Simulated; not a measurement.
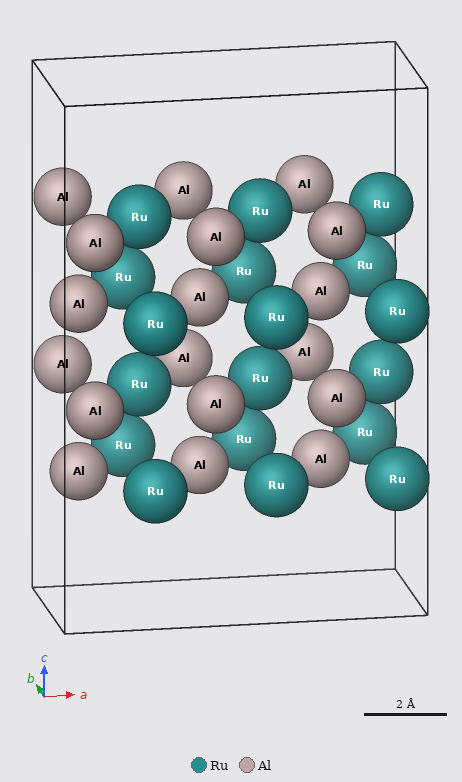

**Figure 1.** The input geometry (spheres-only view of the 3 × 1 repeat of the cell, with the vacuum cut short, seen slightly off an axis).

# Run report: AlRu, geometry relaxation (part 1 of 2)

The run: geometry relaxation of AlRu (slab, 8 atoms in the cell). Method and program: DFT, PBE, PAW with the program's default frozen-core files, scalar-relativistic, no spin polarisation.

It belongs to a series of runs on one base structure; here: atoms relaxed, PAW files.

### The program's output
```
Warning: output.stress: scf.convergence.dr2_threshold = 1e-7 eV (the SCF's general default) is looser than the 8e-10 eV advised for a printed stress (1e-10 eV for each atom of the cell: 8). What an SCF threshold leaves in a stress goes as its square root, and in the free energy as the threshold itself, and one threshold admits the most on a small cell: of the crystals measured, under no hybrid functional and no lock of the moments, on runs that ended without the residual-converged pass, on stresses that held no estimate of that error, the worst erred by over 100 MPa in a component at 1e-7 eV an atom and by under 5 at 1e-10. Every solve of this run answers to scf.convergence.dr2_threshold, and the tensor of one is reported: a single SCF on the reported geometry and on this run's grids (its basis.xc_grid and basis.ecutrho_ratio typed), with scf.convergence.dr2_threshold at 8e-10 eV or tighter, prints it and tightens no other solve. Else set scf.convergence.dr2_threshold to 8e-10 eV or tighter. The threshold is an SCF's pass mark: one that does not reach it within its budget of iterations ends unconverged, or closes short of it on a stop that the run arms, and scf.convergence.dr2_threshold's page says what that costs each kind of run
Engine: dft, aarch64-unknown-linux-gnu
Pseudopotentials: kind: paw
Pseudopotential: Ru, paw, valence charge 16, recommended cutoff 420 eV (normal), Ru.paw
Pseudopotential: Al, paw, valence charge 3, recommended cutoff 420 eV (normal), Al.paw
Functional definition: PBE
  parameter kappa = 0.804
  parameter beta = 0.06672455060314922
  exchange = pbe_x(kappa = kappa, mu = beta*pi^2/3)
  correlation = pbe_c(beta = beta)
Crystal: 8 atoms, lattice volume = 285.592 Å³
Basis set: ecut = 420 eV, 5527 PW (Γ), exchange–correlation on 48×60×300 points (8 copies of the dense FFT grid, shifted against one another)
Bands: 46, of which v1, the nominal top of the filled ones, is band 38 counted from 1 (37 counted from 0)
Symmetry: 4 space group operations
k-points: 35 of 108
Non-local potential: Ru, projectors of the file, l = 0: 3, l = 1: 2, l = 2: 2, l = 3: 1
Non-local potential: Al, projectors of the file, l = 0: 2, l = 1: 2, l = 2: 1
PAW form: soft (Blöchl's): semilocal exchange-correlation on the pseudo side does not see the compensation charge
PAW one-centre angular grid: Ru, 590 points (default); XC on 64 Gauss nodes
PAW one-centre angular grid: Al, 110 points (default); XC on 64 Gauss nodes
Initial density: superposition of atomic densities (neutral atoms: chi_scale 0, normalization atom), corrected by the library's trained network
Initial wavefunctions: pseudopotential atomic-orbital guess
Functional: x = pbe(κ = 0.804, μ = 0.2195149727645171), c = pbe(β = 0.06672455060314922)
SCF iter   1: F=—  HF=-25666.465713 eV  |F-HF|=—  |Δ(HF+E_count)|=         —  Δρ=5.48e-3  dr2=1.86e-1  ethr=1.77e-3  p=-0.000 e·Å  D=-3.38e-10 V/Å  ΔV_dip=0.00 eV  dr2_dipole=5.46e-8  V_vac-E_F(+/−)=4.64/4.64 eV  ⟨swp⟩=9.8  Hψ=8120  notcnv=0
efield: sawtooth ramp at fractional position 0.9500 (placed from the atoms, in the widest stretch of the axis that holds none; the zero of the levels goes with the place), width 0.1000; the density the first Hamiltonian is built on has a dipole p = -0.000 e·Å; the dipole correction subtracts the counter field D = -3.38e-10 V/Å, which shifts the + side's vacuum level by +0.00 eV against the − side's; the planar-averaged density in the ramp window peaks in size at 4.6e-5 e/Å³
preconditioner: auto → LDOS  [metal: Δε(μ)=0.027 eV  Ē_g=4.859 eV  σ=0.100 eV  W_gap=0.07  n_scr=46 (ndim 8)  ℏωp=14.6 eV  f_vac=0.537  D(μ)=6.90/eV (n_scr^D=36)  β→1.0]
SCF iter   2: F=—  HF=-25666.460685 eV  |F-HF|=—  |Δ(HF+E_count)|=   5.03e-3  Δρ=2.82e-3  dr2=1.57e-2  ethr=2.45e-4  p=-0.000 e·Å  D=-3.02e-5 V/Å  ΔV_dip=0.00 eV  dr2_dipole=1.50e-7  V_vac-E_F(+/−)=4.70/4.70 eV  ⟨swp⟩=3.2  Hψ=2768  notcnv=0  defer=1
SCF iter   3: F=—  HF=-25666.458305 eV  |F-HF|=—  |Δ(HF+E_count)|=   2.38e-3  Δρ=9.44e-4  dr2=2.47e-3  ethr=2.07e-5  p=0.000 e·Å  D=4.56e-5 V/Å  ΔV_dip=-0.00 eV  dr2_dipole=2.27e-7  V_vac-E_F(+/−)=4.70/4.70 eV  ⟨swp⟩=3.2  Hψ=3746  notcnv=0  defer=1
SCF iter   4: F=—  HF=-25666.457906 eV  |F-HF|=—  |Δ(HF+E_count)|=   3.99e-4  Δρ=1.97e-4  dr2=1.74e-4  ethr=3.25e-6  p=0.000 e·Å  D=6.60e-6 V/Å  ΔV_dip=-0.00 eV  dr2_dipole=5.89e-12  V_vac-E_F(+/−)=4.70/4.70 eV  ⟨swp⟩=2.1  Hψ=2368  notcnv=0  defer=1
SCF iter   5: F=—  HF=-25666.457916 eV  |F-HF|=—  |Δ(HF+E_count)|=   9.91e-6  Δρ=6.36e-5  dr2=9.05e-6  ethr=2.29e-7  p=0.000 e·Å  D=5.29e-6 V/Å  ΔV_dip=-0.00 eV  dr2_dipole=2.48e-9  V_vac-E_F(+/−)=4.71/4.71 eV  ⟨swp⟩=2.2  Hψ=2562  notcnv=0  defer=1
iter 6 did not close the SCF: its close was put off until two iterations running show no level that it waits for move by more than its bar (scf_convergence_deferred on its scf_iter line)
SCF iter   6: F=-25666.457941 eV  HF=-25666.457941 eV  |F-HF|=2.05e-7  |Δ(HF+E_count)|=   2.48e-5  Δρ=1.07e-5  dr2=3.77e-7  ethr=3.29e-9  p=0.000 e·Å  D=2.71e-6 V/Å  ΔV_dip=-0.00 eV  dr2_dipole=6.65e-10  V_vac-E_F(+/−)=4.71/4.71 eV  ⟨swp⟩=19.8  Hψ=16530  notcnv=0
iter 7 did not close the SCF: its close was put off until two iterations running show no level that it waits for move by more than its bar (scf_convergence_deferred on its scf_iter line)
SCF iter   7: F=-25666.457941 eV  HF=-25666.457941 eV  |F-HF|=1.22e-7  |Δ(HF+E_count)|=   2.77e-7  Δρ=3.41e-6  dr2=2.98e-8  ethr=4.96e-10  p=0.000 e·Å  D=4.77e-8 V/Å  ΔV_dip=-0.00 eV  dr2_dipole=4.05e-11  V_vac-E_F(+/−)=4.71/4.71 eV  ⟨swp⟩=10.2  Hψ=13564  notcnv=0
SCF iter   8: F=-25666.457941 eV  HF=-25666.457941 eV  |F-HF|=2.50e-9  |Δ(HF+E_count)|=   1.27e-7  Δρ=1.14e-6  dr2=8.30e-9  ethr=3.92e-11  p=0.000 e·Å  D=6.77e-7 V/Å  ΔV_dip=-0.00 eV  dr2_dipole=4.39e-11  V_vac-E_F(+/−)=4.71/4.71 eV  ⟨swp⟩=9.1  Hψ=12308  notcnv=0
SCF 1 converged in 8 iterations: F = -25666.457941 eV  dr2 = 8.30e-9
  greatest PAW one-centre occupation: 0.999 electrons in one spin orbital (limit 2), on the Ru atom at site 6 (counted from 0), in its partial waves of l = 0
relax step   1: F+E_penalty+E_count = -25666.45794116 eV  Δ(F+E_penalty+E_count) = +0.000e0 eV  max|allowed force component| = 1.526e-1 eV/Å  Δτ_max = 0.0000 Å  (8 SCF iters, dr2 threshold 2.50e-6 eV, accepted)
Initial density: handed on by an earlier stage of this run
Initial wavefunctions: those handed on with the density
iter 1 solved again at ethr=1.13e-4 eV; its pass at ethr=3.10e-3 eV (dr2=8.62e-2 eV) is discarded
SCF iter   1: F=—  HF=-25666.469121 eV  |F-HF|=—  |Δ(HF+E_count)|=         —  Δρ=3.00e-3  dr2=8.70e-2  ethr=1.13e-4  p=0.000 e·Å  D=6.77e-7 V/Å  ΔV_dip=-0.00 eV  dr2_dipole=1.26e-10  V_vac-E_F(+/−)=4.71/4.71 eV  ⟨swp⟩=1.6  Hψ=4396  notcnv=0
efield: sawtooth ramp at fractional position 0.9500 (handed on by an earlier solve), width 0.1000; the density the first Hamiltonian is built on has a dipole p = 0.000 e·Å; the dipole correction subtracts the counter field D = 6.77e-7 V/Å, which shifts the + side's vacuum level by -0.00 eV against the − side's; the planar-averaged density in the ramp window peaks in size at 1.4e-6 e/Å³
preconditioner: auto → LDOS  [metal: Δε(μ)=0.046 eV  Ē_g=4.905 eV  σ=0.100 eV  W_gap=0.11  n_scr=46 (ndim 8)  ℏωp=14.6 eV  f_vac=0.540  D(μ)=6.95/eV (n_scr^D=38)  β→1.0]
SCF iter   2: F=—  HF=-25666.463917 eV  |F-HF|=—  |Δ(HF+E_count)|=   5.20e-3  Δρ=1.10e-3  dr2=3.39e-3  ethr=1.13e-4  p=0.000 e·Å  D=2.58e-6 V/Å  ΔV_dip=-0.00 eV  dr2_dipole=7.09e-11  V_vac-E_F(+/−)=4.68/4.68 eV  ⟨swp⟩=2.3  Hψ=2084  notcnv=0
SCF iter   3: F=—  HF=-25666.463878 eV  |F-HF|=—  |Δ(HF+E_count)|=   3.91e-5  Δρ=4.47e-4  dr2=1.44e-3  ethr=4.46e-6  p=-0.000 e·Å  D=-9.30e-6 V/Å  ΔV_dip=0.00 eV  dr2_dipole=1.51e-8  V_vac-E_F(+/−)=4.70/4.70 eV  ⟨swp⟩=3.4  Hψ=3666  notcnv=0
SCF iter   4: F=—  HF=-25666.463744 eV  |F-HF|=—  |Δ(HF+E_count)|=   1.33e-4  Δρ=1.41e-4  dr2=9.98e-5  ethr=1.90e-6  p=-0.000 e·Å  D=-1.15e-6 V/Å  ΔV_dip=0.00 eV  dr2_dipole=2.99e-9  V_vac-E_F(+/−)=4.70/4.70 eV  ⟨swp⟩=2.4  Hψ=2371  notcnv=0
SCF iter   5: F=—  HF=-25666.463742 eV  |F-HF|=—  |Δ(HF+E_count)|=   2.74e-6  Δρ=2.88e-5  dr2=9.73e-6  ethr=1.31e-7  p=-0.000 e·Å  D=-1.08e-6 V/Å  ΔV_dip=0.00 eV  dr2_dipole=7.68e-11  V_vac-E_F(+/−)=4.70/4.70 eV  ⟨swp⟩=2.2  Hψ=2498  notcnv=0
iter 6 did not close the SCF: its close was put off until two iterations running show no level that it waits for move by more than its bar (scf_convergence_deferred on its scf_iter line)
SCF iter   6: F=-25666.463745 eV  HF=-25666.463745 eV  |F-HF|=9.98e-8  |Δ(HF+E_count)|=   3.21e-6  Δρ=7.47e-6  dr2=2.88e-7  ethr=1.92e-9  p=-0.000 e·Å  D=-2.51e-7 V/Å  ΔV_dip=0.00 eV  dr2_dipole=5.61e-12  V_vac-E_F(+/−)=4.70/4.70 eV  ⟨swp⟩=18.2  Hψ=16294  notcnv=0
iter 7 did not close the SCF: its close was put off until two iterations running show no level that it waits for move by more than its bar (scf_convergence_deferred on its scf_iter line)
SCF iter   7: F=-25666.463745 eV  HF=-25666.463745 eV  |F-HF|=2.56e-8  |Δ(HF+E_count)|=   2.35e-7  Δρ=2.83e-6  dr2=3.76e-8  ethr=3.79e-10  p=-0.000 e·Å  D=-2.45e-7 V/Å  ΔV_dip=0.00 eV  dr2_dipole=3.96e-12  V_vac-E_F(+/−)=4.70/4.70 eV  ⟨swp⟩=10.0  Hψ=13574  notcnv=0
SCF iter   8: F=-25666.463745 eV  HF=-25666.463745 eV  |F-HF|=1.78e-8  |Δ(HF+E_count)|=   2.91e-8  Δρ=1.02e-6  dr2=3.22e-9  ethr=4.95e-11  p=-0.000 e·Å  D=-1.64e-7 V/Å  ΔV_dip=0.00 eV  dr2_dipole=1.25e-12  V_vac-E_F(+/−)=4.70/4.70 eV  ⟨swp⟩=8.5  Hψ=12096  notcnv=0
SCF 2 converged in 8 iterations: F = -25666.463745 eV  dr2 = 3.22e-9
  greatest PAW one-centre occupation: 0.999 electrons in one spin orbital (limit 2), on the Ru atom at site 0 (counted from 0), in its partial waves of l = 0
relax step   2: F+E_penalty+E_count = -25666.46374516 eV  Δ(F+E_penalty+E_count) = -5.804e-3 eV  max|allowed force component| = 2.738e-2 eV/Å  Δτ_max = 0.0353 Å  (8 SCF iters, dr2 threshold 1.46e-6 eV, accepted)
SCF iter   1: F=—  HF=-25666.464195 eV  |F-HF|=—  |Δ(HF+E_count)|=         —  Δρ=5.30e-4  dr2=3.33e-3  ethr=3.63e-5  p=-0.000 e·Å  D=-1.64e-7 V/Å  ΔV_dip=0.00 eV  dr2_dipole=3.44e-11  V_vac-E_F(+/−)=4.70/4.70 eV  ⟨swp⟩=2.2  Hψ=2555  notcnv=0  defer=1
efield: sawtooth ramp at fractional position 0.9500 (handed on by an earlier solve), width 0.1000; the density the first Hamiltonian is built on has a dipole p = -0.000 e·Å; the dipole correction subtracts the counter field D = -1.64e-7 V/Å, which shifts the + side's vacuum level by +0.00 eV against the − side's; the planar-averaged density in the ramp window peaks in size at 1.3e-6 e/Å³
preconditioner: auto → LDOS  [metal: Δε(μ)=0.039 eV  Ē_g=4.885 eV  σ=0.100 eV  W_gap=0.10  n_scr=46 (ndim 8)  ℏωp=14.6 eV  f_vac=0.540  D(μ)=6.97/eV (n_scr^D=38)  β→1.0]
SCF iter   2: F=—  HF=-25666.464014 eV  |F-HF|=—  |Δ(HF+E_count)|=   1.81e-4  Δρ=1.89e-4  dr2=1.08e-4  ethr=4.38e-6  p=0.000 e·Å  D=9.26e-7 V/Å  ΔV_dip=-0.00 eV  dr2_dipole=6.58e-10  V_vac-E_F(+/−)=4.70/4.70 eV  ⟨swp⟩=1.7  Hψ=1964  notcnv=0  defer=1
SCF iter   3: F=—  HF=-25666.464026 eV  |F-HF|=—  |Δ(HF+E_count)|=   1.21e-5  Δρ=8.47e-5  dr2=5.55e-5  ethr=1.41e-7  p=-0.000 e·Å  D=-3.40e-7 V/Å  ΔV_dip=0.00 eV  dr2_dipole=7.98e-11  V_vac-E_F(+/−)=4.70/4.70 eV  ⟨swp⟩=3.4  Hψ=3678  notcnv=0  defer=1
SCF iter   4: F=—  HF=-25666.464025 eV  |F-HF|=—  |Δ(HF+E_count)|=   1.56e-6  Δρ=2.97e-5  dr2=6.22e-6  ethr=7.30e-8  p=-0.000 e·Å  D=-1.17e-7 V/Å  ΔV_dip=0.00 eV  dr2_dipole=3.99e-11  V_vac-E_F(+/−)=4.70/4.70 eV  ⟨swp⟩=2.1  Hψ=2239  notcnv=0  defer=1
SCF iter   5: F=—  HF=-25666.464025 eV  |F-HF|=—  |Δ(HF+E_count)|=   1.47e-7  Δρ=7.48e-6  dr2=4.13e-7  ethr=8.18e-9  p=-0.000 e·Å  D=-2.42e-7 V/Å  ΔV_dip=0.00 eV  dr2_dipole=1.28e-11  V_vac-E_F(+/−)=4.70/4.70 eV  ⟨swp⟩=2.3  Hψ=2350  notcnv=0  defer=1
SCF iter   6: F=-25666.464025 eV  HF=-25666.464025 eV  |F-HF|=5.01e-8  |Δ(HF+E_count)|=   2.75e-7  Δρ=1.86e-6  dr2=2.99e-8  ethr=1.32e-10  p=-0.000 e·Å  D=-2.91e-8 V/Å  ΔV_dip=0.00 eV  dr2_dipole=7.53e-15  V_vac-E_F(+/−)=4.70/4.70 eV  ⟨swp⟩=14.9  Hψ=14119  notcnv=0
SCF 3 converged in 6 iterations: F = -25666.464025 eV  dr2 = 2.99e-8
relax step   3: F+E_penalty+E_count = -25666.46402507 eV  Δ(F+E_penalty+E_count) = -2.799e-4 eV  max|allowed force component| = 5.017e-3 eV/Å  Δτ_max = 0.0060 Å  (6 SCF iters, accepted)
```

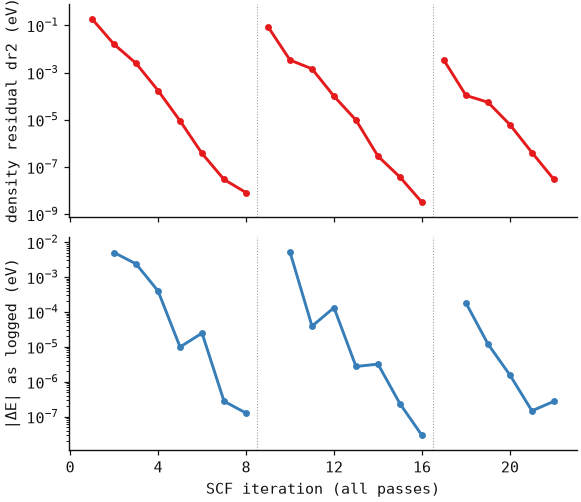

**Figure 2.** Convergence of the self-consistent field: density residual dr2 and size of the energy change against the SCF iteration. The dotted lines part the SCF passes of the relaxation: geometry steps, rejected trials and re-solves on a re-selected basis. The passes take 8, 8 and 6 iterations.

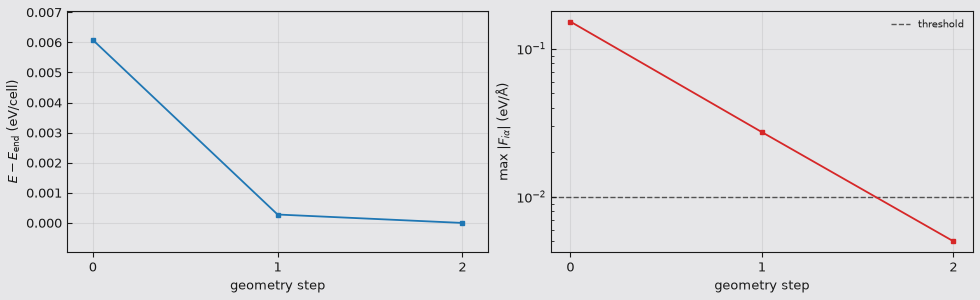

**Figure 3.** Progress of the relaxation, step by step (the first geometry is step 0 here and step 1 in the log).

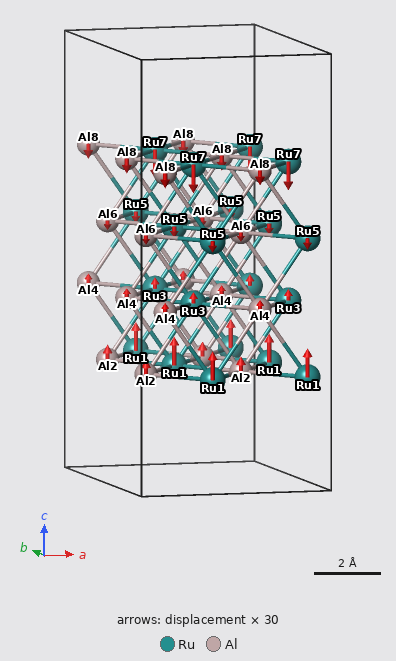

**Figure 4.** The starting structure with the displacements as red arrows, magnified 30 times (ball-and-stick view of the 2 × 2 repeat of the cell, with the vacuum cut short, seen slightly off an axis). The largest moves, 0.029 Å, are those of Ru1 and Ru7. Largest moves by element: Ru 0.029 Å, Al 0.015 Å. The cell doesn't change. Distances before and after: Al4–Ru5 2.602 → 2.585 Å, Al6–Ru7 2.602 → 2.586 Å. After 2 geometry steps the energy has fallen by 6.1 meV per cell of the calculation. Largest force component: 0.15 eV/Å at the start, 0.005 eV/Å at the end. (Atoms are counted from 1 in the order of the input.)

The run behind this (8 atoms in its input) took 81 s on 3 threads of Arm Neoverse V1, with a peak memory of 0.75 GiB. Command: `dft run input.yaml --threads 3 --pin off --max-ram 8192MiB --backend cpu --events-out ev --progress --plain --runs-dir out`. The host was shared, and the program was a development build.
